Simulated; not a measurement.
# Run report: GaH₄Br, molecular dynamics (part 1 of 5)

System: GaH₄Br.
Method: RKS PBE-D4/def2-SVPD.

It belongs to a series of runs on one base structure; here: dynamics from the highest image of the converged band.

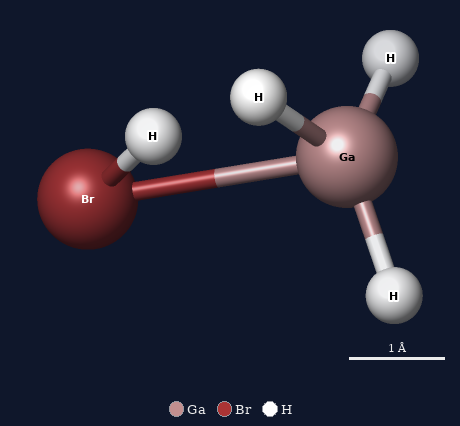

**Figure 1.** The structure as given in the input (ball-and-stick view, seen at a tilt). Sticks mark near contacts.

### Input
```yaml
crystal:
  periodic: [false, false, false]
  atoms:
    - { symbol: Ga, position_ang: [-0.369401, 0.328505, -0.615735] }
    - { symbol: Br, position_ang: [0.119968, -1.202012, 1.756032] }
    - { symbol: H, position_ang: [-0.661102, -0.795966, -1.663234] }
    - { symbol: H, position_ang: [-1.302844, 1.460668, -0.073901] }
    - { symbol: H, position_ang: [0.99462, -0.31239, 0.845378] }
    - { symbol: H, position_ang: [1.21876, 0.521396, -0.248441] }
basis:
  gaussian: { orbitals: def2-SVPD }
hamiltonian:
  xc: pbe
  dispersion: d4
md:
  timestep: 0.5
  n_steps: 200
  ensemble: nve
  temperature: 100.0
  initial_velocities: maxwell_boltzmann
  seed: 7491
```

Hardware: 2 threads of Intel Xeon @ 2.90GHz (Ice Lake), 16 GiB of memory available, shared host.

Run as:
```bash
dft run input.yaml --threads 2 --pin off --max-ram 3072MiB --backend cpu --events-out ev --progress --plain --runs-dir out
```

### What the program printed
```
Engine: dft, x86_64-unknown-linux-gnu
Functional definition: PBE
  parameter kappa = 0.804
  parameter beta = 0.06672455060314922
  exchange = pbe_x(kappa = kappa, mu = beta*pi^2/3)
  correlation = pbe_c(beta = beta)
1110 factors; their error is unknown
mean field evaluation 1: about -122453.4132 eV, gradient 3.2e1 eV
mean field evaluation 2: about -122452.8908 eV, gradient 4.3e1 eV
mean field evaluation 4: about -122454.9120 eV, gradient 5.1e-1 eV
mean field evaluation 8: about -122454.8752 eV, gradient 1.6e-2 eV
mean field -122454.87516335 eV, -4500.1336593574 hartree, gradient 4.5e-5 eV, S^2 0.000000; 0 other end points of the search recorded, 0 dependent functions left out
the calculation of the forces begins
reference -122454.87521233 eV, -4500.1336611575 hartree; 35, 35 occupied and 76, 76 virtual orbitals, 1110 factors
md step     0: t =     0.00 fs  T =   100.0 K  F+E_penalty+E_count = -122454.97716574 eV  E_kin = 0.051704 eV  conserved = -122454.92546174 eV  (24 SCF iters)
these checks for a lower state are left out or cut short: starts, cluster_reference, orbital_swaps, neighbouring_geometries, increment
1110 factors; their error is unknown
mean field evaluation 16: about -122454.9138 eV, gradient 4.4e-4 eV
mean field -122454.87481492 eV, -4500.1336465530 hartree, gradient 2.1e-5 eV, S^2 0.000000; 0 other end points of the search recorded, 0 dependent functions left out
the calculation of the forces begins
reference -122454.87486392 eV, -4500.1336483538 hartree; 35, 35 occupied and 76, 76 virtual orbitals, 1110 factors
md step     1: t =     0.50 fs  T =    99.3 K  F+E_penalty+E_count = -122454.97682063 eV  E_kin = 0.051361 eV  conserved = -122454.92545961 eV  (29 SCF iters)
[... from here on the SCF iterations and repeated set-up lines of each step are left out, up to the last step ...]
md step     2: t =     1.00 fs  T =    97.6 K  F+E_penalty+E_count = -122454.97593301 eV  E_kin = 0.050479 eV  conserved = -122454.92545418 eV  (29 SCF iters)
md step     3: t =     1.50 fs  T =    95.0 K  F+E_penalty+E_count = -122454.97459002 eV  E_kin = 0.049144 eV  conserved = -122454.92544585 eV  (29 SCF iters)
md step     4: t =     2.00 fs  T =    91.8 K  F+E_penalty+E_count = -122454.97292474 eV  E_kin = 0.047489 eV  conserved = -122454.92543552 eV  (29 SCF iters)
md step     5: t =     2.50 fs  T =    88.3 K  F+E_penalty+E_count = -122454.97110157 eV  E_kin = 0.045677 eV  conserved = -122454.92542440 eV  (29 SCF iters)
md step     6: t =     3.00 fs  T =    84.9 K  F+E_penalty+E_count = -122454.96929717 eV  E_kin = 0.043883 eV  conserved = -122454.92541383 eV  (29 SCF iters)
md step     7: t =     3.50 fs  T =    81.8 K  F+E_penalty+E_count = -122454.96767930 eV  E_kin = 0.042274 eV  conserved = -122454.92540517 eV  (29 SCF iters)
md step     8: t =     4.00 fs  T =    79.3 K  F+E_penalty+E_count = -122454.96638598 eV  E_kin = 0.040987 eV  conserved = -122454.92539940 eV  (29 SCF iters)
md step     9: t =     4.50 fs  T =    77.6 K  F+E_penalty+E_count = -122454.96550897 eV  E_kin = 0.040112 eV  conserved = -122454.92539714 eV  (29 SCF iters)
md step    10: t =     5.00 fs  T =    76.8 K  F+E_penalty+E_count = -122454.96508330 eV  E_kin = 0.039685 eV  conserved = -122454.92539872 eV  (29 SCF iters)
md step    11: t =     5.50 fs  T =    76.7 K  F+E_penalty+E_count = -122454.96508444 eV  E_kin = 0.039681 eV  conserved = -122454.92540366 eV  (28 SCF iters)
md step    12: t =     6.00 fs  T =    77.4 K  F+E_penalty+E_count = -122454.96543457 eV  E_kin = 0.040023 eV  conserved = -122454.92541112 eV  (28 SCF iters)
md step    13: t =     6.50 fs  T =    78.5 K  F+E_penalty+E_count = -122454.96601573 eV  E_kin = 0.040596 eV  conserved = -122454.92541991 eV  (28 SCF iters)
md step    14: t =     7.00 fs  T =    79.8 K  F+E_penalty+E_count = -122454.96668820 eV  E_kin = 0.041260 eV  conserved = -122454.92542862 eV  (28 SCF iters)
md step    15: t =     7.50 fs  T =    81.0 K  F+E_penalty+E_count = -122454.96731148 eV  E_kin = 0.041875 eV  conserved = -122454.92543634 eV  (28 SCF iters)
md step    16: t =     8.00 fs  T =    81.9 K  F+E_penalty+E_count = -122454.96776282 eV  E_kin = 0.042321 eV  conserved = -122454.92544167 eV  (26 SCF iters)
md step    17: t =     8.50 fs  T =    82.2 K  F+E_penalty+E_count = -122454.96795431 eV  E_kin = 0.042510 eV  conserved = -122454.92544410 eV  (28 SCF iters)
md step    18: t =     9.00 fs  T =    82.0 K  F+E_penalty+E_count = -122454.96784261 eV  E_kin = 0.042399 eV  conserved = -122454.92544350 eV  (28 SCF iters)
md step    19: t =     9.50 fs  T =    81.2 K  F+E_penalty+E_count = -122454.96743262 eV  E_kin = 0.041993 eV  conserved = -122454.92543991 eV  (28 SCF iters)
md step    20: t =    10.00 fs  T =    80.0 K  F+E_penalty+E_count = -122454.96677518 eV  E_kin = 0.041341 eV  conserved = -122454.92543395 eV  (29 SCF iters)
md step    21: t =    10.50 fs  T =    78.4 K  F+E_penalty+E_count = -122454.96595848 eV  E_kin = 0.040532 eV  conserved = -122454.92542642 eV  (28 SCF iters)
md step    22: t =    11.00 fs  T =    76.7 K  F+E_penalty+E_count = -122454.96509580 eV  E_kin = 0.039678 eV  conserved = -122454.92541824 eV  (28 SCF iters)
md step    23: t =    11.50 fs  T =    75.2 K  F+E_penalty+E_count = -122454.96431086 eV  E_kin = 0.038900 eV  conserved = -122454.92541044 eV  (28 SCF iters)
md step    24: t =    12.00 fs  T =    74.1 K  F+E_penalty+E_count = -122454.96372275 eV  E_kin = 0.038319 eV  conserved = -122454.92540391 eV  (29 SCF iters)
md step    25: t =    12.50 fs  T =    73.6 K  F+E_penalty+E_count = -122454.96343230 eV  E_kin = 0.038033 eV  conserved = -122454.92539905 eV  (29 SCF iters)
md step    26: t =    13.00 fs  T =    73.7 K  F+E_penalty+E_count = -122454.96351231 eV  E_kin = 0.038116 eV  conserved = -122454.92539642 eV  (29 SCF iters)
md step    27: t =    13.50 fs  T =    74.7 K  F+E_penalty+E_count = -122454.96400069 eV  E_kin = 0.038605 eV  conserved = -122454.92539613 eV  (29 SCF iters)
md step    28: t =    14.00 fs  T =    76.4 K  F+E_penalty+E_count = -122454.96489896 eV  E_kin = 0.039501 eV  conserved = -122454.92539797 eV  (29 SCF iters)
md step    29: t =    14.50 fs  T =    78.9 K  F+E_penalty+E_count = -122454.96617532 eV  E_kin = 0.040774 eV  conserved = -122454.92540159 eV  (30 SCF iters)
md step    30: t =    15.00 fs  T =    81.9 K  F+E_penalty+E_count = -122454.96777126 eV  E_kin = 0.042365 eV  conserved = -122454.92540635 eV  (29 SCF iters)
md step    31: t =    15.50 fs  T =    85.5 K  F+E_penalty+E_count = -122454.96961135 eV  E_kin = 0.044200 eV  conserved = -122454.92541141 eV  (29 SCF iters)
md step    32: t =    16.00 fs  T =    89.4 K  F+E_penalty+E_count = -122454.97161480 eV  E_kin = 0.046199 eV  conserved = -122454.92541625 eV  (28 SCF iters)
md step    33: t =    16.50 fs  T =    93.4 K  F+E_penalty+E_count = -122454.97370579 eV  E_kin = 0.048286 eV  conserved = -122454.92541992 eV  (28 SCF iters)
md step    34: t =    17.00 fs  T =    97.5 K  F+E_penalty+E_count = -122454.97582458 eV  E_kin = 0.050402 eV  conserved = -122454.92542259 eV  (28 SCF iters)
md step    35: t =    17.50 fs  T =   101.6 K  F+E_penalty+E_count = -122454.97793272 eV  E_kin = 0.052509 eV  conserved = -122454.92542360 eV  (26 SCF iters)
md step    36: t =    18.00 fs  T =   105.6 K  F+E_penalty+E_count = -122454.98001802 eV  E_kin = 0.054595 eV  conserved = -122454.92542286 eV  (28 SCF iters)
md step    37: t =    18.50 fs  T =   109.6 K  F+E_penalty+E_count = -122454.98209455 eV  E_kin = 0.056674 eV  conserved = -122454.92542081 eV  (28 SCF iters)
md step    38: t =    19.00 fs  T =   113.7 K  F+E_penalty+E_count = -122454.98419846 eV  E_kin = 0.058781 eV  conserved = -122454.92541771 eV  (28 SCF iters)
md step    39: t =    19.50 fs  T =   117.9 K  F+E_penalty+E_count = -122454.98638238 eV  E_kin = 0.060968 eV  conserved = -122454.92541427 eV  (28 SCF iters)
md step    40: t =    20.00 fs  T =   122.4 K  F+E_penalty+E_count = -122454.98870646 eV  E_kin = 0.063296 eV  conserved = -122454.92541085 eV  (28 SCF iters)
md step    41: t =    20.50 fs  T =   127.3 K  F+E_penalty+E_count = -122454.99123041 eV  E_kin = 0.065822 eV  conserved = -122454.92540813 eV  (28 SCF iters)
md step    42: t =    21.00 fs  T =   132.7 K  F+E_penalty+E_count = -122454.99400465 eV  E_kin = 0.068598 eV  conserved = -122454.92540649 eV  (28 SCF iters)
md step    43: t =    21.50 fs  T =   138.6 K  F+E_penalty+E_count = -122454.99706382 eV  E_kin = 0.071658 eV  conserved = -122454.92540626 eV  (28 SCF iters)
md step    44: t =    22.00 fs  T =   145.1 K  F+E_penalty+E_count = -122455.00042231 eV  E_kin = 0.075015 eV  conserved = -122454.92540766 eV  (28 SCF iters)
md step    45: t =    22.50 fs  T =   152.1 K  F+E_penalty+E_count = -122455.00407181 eV  E_kin = 0.078661 eV  conserved = -122454.92541056 eV  (28 SCF iters)
md step    46: t =    23.00 fs  T =   159.7 K  F+E_penalty+E_count = -122455.00798192 eV  E_kin = 0.082567 eV  conserved = -122454.92541503 eV  (28 SCF iters)
md step    47: t =    23.50 fs  T =   167.6 K  F+E_penalty+E_count = -122455.01210148 eV  E_kin = 0.086681 eV  conserved = -122454.92542093 eV  (28 SCF iters)
md step    48: t =    24.00 fs  T =   175.9 K  F+E_penalty+E_count = -122455.01636188 eV  E_kin = 0.090934 eV  conserved = -122454.92542829 eV  (28 SCF iters)
md step    49: t =    24.50 fs  T =   184.2 K  F+E_penalty+E_count = -122455.02068011 eV  E_kin = 0.095244 eV  conserved = -122454.92543633 eV  (28 SCF iters)
md step    50: t =    25.00 fs  T =   192.5 K  F+E_penalty+E_count = -122455.02496610 eV  E_kin = 0.099521 eV  conserved = -122454.92544517 eV  (28 SCF iters)
md step    51: t =    25.50 fs  T =   200.5 K  F+E_penalty+E_count = -122455.02912989 eV  E_kin = 0.103676 eV  conserved = -122454.92545382 eV  (28 SCF iters)
md step    52: t =    26.00 fs  T =   208.2 K  F+E_penalty+E_count = -122455.03309726 eV  E_kin = 0.107637 eV  conserved = -122454.92546066 eV  (27 SCF iters)
md step    53: t =    26.50 fs  T =   215.4 K  F+E_penalty+E_count = -122455.03683327 eV  E_kin = 0.111370 eV  conserved = -122454.92546358 eV  (27 SCF iters)
md step    54: t =    27.00 fs  T =   222.3 K  F+E_penalty+E_count = -122455.04037402 eV  E_kin = 0.114913 eV  conserved = -122454.92546066 eV  (27 SCF iters)
md step    55: t =    27.50 fs  T =   229.0 K  F+E_penalty+E_count = -122455.04386001 eV  E_kin = 0.118412 eV  conserved = -122454.92544811 eV  (27 SCF iters)
md step    56: t =    28.00 fs  T =   236.2 K  F+E_penalty+E_count = -122455.04757408 eV  E_kin = 0.122148 eV  conserved = -122454.92542563 eV  (27 SCF iters)
md step    57: t =    28.50 fs  T =   244.8 K  F+E_penalty+E_count = -122455.05195461 eV  E_kin = 0.126561 eV  conserved = -122454.92539340 eV  (27 SCF iters)
md step    58: t =    29.00 fs  T =   255.7 K  F+E_penalty+E_count = -122455.05757732 eV  E_kin = 0.132221 eV  conserved = -122454.92535624 eV  (27 SCF iters)
md step    59: t =    29.50 fs  T =   270.3 K  F+E_penalty+E_count = -122455.06507157 eV  E_kin = 0.139748 eV  conserved = -122454.92532329 eV  (28 SCF iters)
md step    60: t =    30.00 fs  T =   289.5 K  F+E_penalty+E_count = -122455.07497375 eV  E_kin = 0.149667 eV  conserved = -122454.92530657 eV  (27 SCF iters)
md step    61: t =    30.50 fs  T =   313.8 K  F+E_penalty+E_count = -122455.08754827 eV  E_kin = 0.162233 eV  conserved = -122454.92531531 eV  (27 SCF iters)
md step    62: t =    31.00 fs  T =   342.9 K  F+E_penalty+E_count = -122455.10264843 eV  E_kin = 0.177296 eV  conserved = -122454.92535226 eV  (27 SCF iters)
md step    63: t =    31.50 fs  T =   375.7 K  F+E_penalty+E_count = -122455.11968408 eV  E_kin = 0.194274 eV  conserved = -122454.92541039 eV  (27 SCF iters)
md step    64: t =    32.00 fs  T =   410.5 K  F+E_penalty+E_count = -122455.13773322 eV  E_kin = 0.212258 eV  conserved = -122454.92547488 eV  (28 SCF iters)
md step    65: t =    32.50 fs  T =   445.3 K  F+E_penalty+E_count = -122455.15576815 eV  E_kin = 0.230238 eV  conserved = -122454.92552990 eV  (28 SCF iters, 3 dispersion substeps)
md step    66: t =    33.00 fs  T =   478.4 K  F+E_penalty+E_count = -122455.17291301 eV  E_kin = 0.247351 eV  conserved = -122454.92556176 eV  (28 SCF iters, 3 dispersion substeps)
md step    67: t =    33.50 fs  T =   508.8 K  F+E_penalty+E_count = -122455.18865446 eV  E_kin = 0.263091 eV  conserved = -122454.92556387 eV  (28 SCF iters, 3 dispersion substeps)
md step    68: t =    34.00 fs  T =   536.5 K  F+E_penalty+E_count = -122455.20294604 eV  E_kin = 0.277409 eV  conserved = -122454.92553713 eV  (28 SCF iters, 3 dispersion substeps)
md step    69: t =    34.50 fs  T =   562.3 K  F+E_penalty+E_count = -122455.21619700 eV  E_kin = 0.290709 eV  conserved = -122454.92548804 eV  (28 SCF iters, 3 dispersion substeps)
md step    70: t =    35.00 fs  T =   587.5 K  F+E_penalty+E_count = -122455.22916751 eV  E_kin = 0.303741 eV  conserved = -122454.92542675 eV  (28 SCF iters, 3 dispersion substeps)
md step    71: t =    35.50 fs  T =   613.9 K  F+E_penalty+E_count = -122455.24280279 eV  E_kin = 0.317436 eV  conserved = -122454.92536648 eV  (28 SCF iters, 3 dispersion substeps)
md step    72: t =    36.00 fs  T =   643.5 K  F+E_penalty+E_count = -122455.25803180 eV  E_kin = 0.332711 eV  conserved = -122454.92532051 eV  (26 SCF iters, 3 dispersion substeps)
md step    73: t =    36.50 fs  T =   677.4 K  F+E_penalty+E_count = -122455.27555827 eV  E_kin = 0.350256 eV  conserved = -122454.92530262 eV  (27 SCF iters, 3 dispersion substeps)
md step    74: t =    37.00 fs  T =   716.2 K  F+E_penalty+E_count = -122455.29565589 eV  E_kin = 0.370330 eV  conserved = -122454.92532609 eV  (27 SCF iters, 3 dispersion substeps)
md step    75: t =    37.50 fs  T =   759.3 K  F+E_penalty+E_count = -122455.31798663 eV  E_kin = 0.392586 eV  conserved = -122454.92540023 eV  (27 SCF iters, 3 dispersion substeps)
md step    76: t =    38.00 fs  T =   804.5 K  F+E_penalty+E_count = -122455.34148276 eV  E_kin = 0.415960 eV  conserved = -122454.92552289 eV  (28 SCF iters, 3 dispersion substeps)
md step    77: t =    38.50 fs  T =   848.5 K  F+E_penalty+E_count = -122455.36440130 eV  E_kin = 0.438731 eV  conserved = -122454.92567004 eV  (28 SCF iters, 3 dispersion substeps)
md step    78: t =    39.00 fs  T =   887.6 K  F+E_penalty+E_count = -122455.38472565 eV  E_kin = 0.458938 eV  conserved = -122454.92578731 eV  (28 SCF iters, 3 dispersion substeps)
md step    79: t =    39.50 fs  T =   919.1 K  F+E_penalty+E_count = -122455.40101349 eV  E_kin = 0.475212 eV  conserved = -122454.92580190 eV  (28 SCF iters, 3 dispersion substeps)
md step    80: t =    40.00 fs  T =   943.4 K  F+E_penalty+E_count = -122455.41346015 eV  E_kin = 0.487792 eV  conserved = -122454.92566794 eV  (28 SCF iters, 3 dispersion substeps)
md step    81: t =    40.50 fs  T =   965.2 K  F+E_penalty+E_count = -122455.42447716 eV  E_kin = 0.499048 eV  conserved = -122454.92542892 eV  (28 SCF iters, 3 dispersion substeps)
md step    82: t =    41.00 fs  T =   991.6 K  F+E_penalty+E_count = -122455.43790743 eV  E_kin = 0.512675 eV  conserved = -122454.92523280 eV  (27 SCF iters, 3 dispersion substeps)
md step    83: t =    41.50 fs  T =  1028.0 K  F+E_penalty+E_count = -122455.45676834 eV  E_kin = 0.531531 eV  conserved = -122454.92523714 eV  (27 SCF iters, 3 dispersion substeps)
md step    84: t =    42.00 fs  T =  1074.4 K  F+E_penalty+E_count = -122455.48096842 eV  E_kin = 0.555505 eV  conserved = -122454.92546317 eV  (27 SCF iters, 3 dispersion substeps)
md step    85: t =    42.50 fs  T =  1124.2 K  F+E_penalty+E_count = -122455.50704385 eV  E_kin = 0.581278 eV  conserved = -122454.92576627 eV  (27 SCF iters, 3 dispersion substeps)
md step    86: t =    43.00 fs  T =  1168.9 K  F+E_penalty+E_count = -122455.53031044 eV  E_kin = 0.604348 eV  conserved = -122454.92596264 eV  (27 SCF iters, 3 dispersion substeps)
md step    87: t =    43.50 fs  T =  1202.4 K  F+E_penalty+E_count = -122455.54764495 eV  E_kin = 0.621680 eV  conserved = -122454.92596520 eV  (27 SCF iters, 3 dispersion substeps)
md step    88: t =    44.00 fs  T =  1224.5 K  F+E_penalty+E_count = -122455.55889912 eV  E_kin = 0.633090 eV  conserved = -122454.92580875 eV  (27 SCF iters, 3 dispersion substeps)
md step    89: t =    44.50 fs  T =  1239.4 K  F+E_penalty+E_count = -122455.56642913 eV  E_kin = 0.640838 eV  conserved = -122454.92559111 eV  (27 SCF iters, 3 dispersion substeps)
md step    90: t =    45.00 fs  T =  1253.5 K  F+E_penalty+E_count = -122455.57351443 eV  E_kin = 0.648109 eV  conserved = -122454.92540536 eV  (27 SCF iters, 3 dispersion substeps)
md step    91: t =    45.50 fs  T =  1271.8 K  F+E_penalty+E_count = -122455.58285231 eV  E_kin = 0.657550 eV  conserved = -122454.92530243 eV  (28 SCF iters, 3 dispersion substeps)
md step    92: t =    46.00 fs  T =  1296.9 K  F+E_penalty+E_count = -122455.59587156 eV  E_kin = 0.670568 eV  conserved = -122454.92530395 eV  (28 SCF iters, 3 dispersion substeps)
md step    93: t =    46.50 fs  T =  1329.0 K  F+E_penalty+E_count = -122455.61256298 eV  E_kin = 0.687142 eV  conserved = -122454.92542096 eV  (28 SCF iters, 3 dispersion substeps)
md step    94: t =    47.00 fs  T =  1364.8 K  F+E_penalty+E_count = -122455.63129124 eV  E_kin = 0.705646 eV  conserved = -122454.92564502 eV  (27 SCF iters, 3 dispersion substeps)
md step    95: t =    47.50 fs  T =  1398.1 K  F+E_penalty+E_count = -122455.64878489 eV  E_kin = 0.722875 eV  conserved = -122454.92590973 eV  (28 SCF iters, 3 dispersion substeps)
md step    96: t =    48.00 fs  T =  1421.7 K  F+E_penalty+E_count = -122455.66113850 eV  E_kin = 0.735061 eV  conserved = -122454.92607710 eV  (27 SCF iters, 3 dispersion substeps)
md step    97: t =    48.50 fs  T =  1431.3 K  F+E_penalty+E_count = -122455.66603377 eV  E_kin = 0.740033 eV  conserved = -122454.92600122 eV  (27 SCF iters, 3 dispersion substeps)
md step    98: t =    49.00 fs  T =  1429.8 K  F+E_penalty+E_count = -122455.66494040 eV  E_kin = 0.739280 eV  conserved = -122454.92566035 eV  (28 SCF iters, 3 dispersion substeps)
md step    99: t =    49.50 fs  T =  1427.3 K  F+E_penalty+E_count = -122455.66324598 eV  E_kin = 0.737987 eV  conserved = -122454.92525875 eV  (28 SCF iters, 3 dispersion substeps)
md step   100: t =    50.00 fs  T =  1435.0 K  F+E_penalty+E_count = -122455.66706372 eV  E_kin = 0.741950 eV  conserved = -122454.92511405 eV  (27 SCF iters, 3 dispersion substeps)
md step   101: t =    50.50 fs  T =  1456.7 K  F+E_penalty+E_count = -122455.67854914 eV  E_kin = 0.753193 eV  conserved = -122454.92535603 eV  (28 SCF iters, 3 dispersion substeps)
md step   102: t =    51.00 fs  T =  1485.9 K  F+E_penalty+E_count = -122455.69405196 eV  E_kin = 0.768273 eV  conserved = -122454.92577941 eV  (28 SCF iters, 3 dispersion substeps)
md step   103: t =    51.50 fs  T =  1510.6 K  F+E_penalty+E_count = -122455.70710224 eV  E_kin = 0.781040 eV  conserved = -122454.92606216 eV  (27 SCF iters, 3 dispersion substeps)
md step   104: t =    52.00 fs  T =  1522.4 K  F+E_penalty+E_count = -122455.71320979 eV  E_kin = 0.787161 eV  conserved = -122454.92604882 eV  (27 SCF iters, 3 dispersion substeps)
md step   105: t =    52.50 fs  T =  1521.2 K  F+E_penalty+E_count = -122455.71234742 eV  E_kin = 0.786541 eV  conserved = -122454.92580667 eV  (27 SCF iters, 3 dispersion substeps)
md step   106: t =    53.00 fs  T =  1513.6 K  F+E_penalty+E_count = -122455.70808453 eV  E_kin = 0.782586 eV  conserved = -122454.92549895 eV  (27 SCF iters, 3 dispersion substeps)
md step   107: t =    53.50 fs  T =  1508.2 K  F+E_penalty+E_count = -122455.70505888 eV  E_kin = 0.779795 eV  conserved = -122454.92526388 eV  (27 SCF iters, 3 dispersion substeps)
md step   108: t =    54.00 fs  T =  1511.7 K  F+E_penalty+E_count = -122455.70678433 eV  E_kin = 0.781612 eV  conserved = -122454.92517238 eV  (27 SCF iters, 3 dispersion substeps)
md step   109: t =    54.50 fs  T =  1526.7 K  F+E_penalty+E_count = -122455.71462387 eV  E_kin = 0.789376 eV  conserved = -122454.92524748 eV  (27 SCF iters, 3 dispersion substeps)
md step   110: t =    55.00 fs  T =  1551.2 K  F+E_penalty+E_count = -122455.72749373 eV  E_kin = 0.802016 eV  conserved = -122454.92547786 eV  (27 SCF iters, 3 dispersion substeps)
```

Cost: the PBE-D4/def2-SVPD dynamics run behind this (6 atoms in its input) took 5.2 min of wall time on 2 threads of Intel Xeon Platinum 8375C (Ice Lake). The machine was shared with other jobs. The program was a development build.
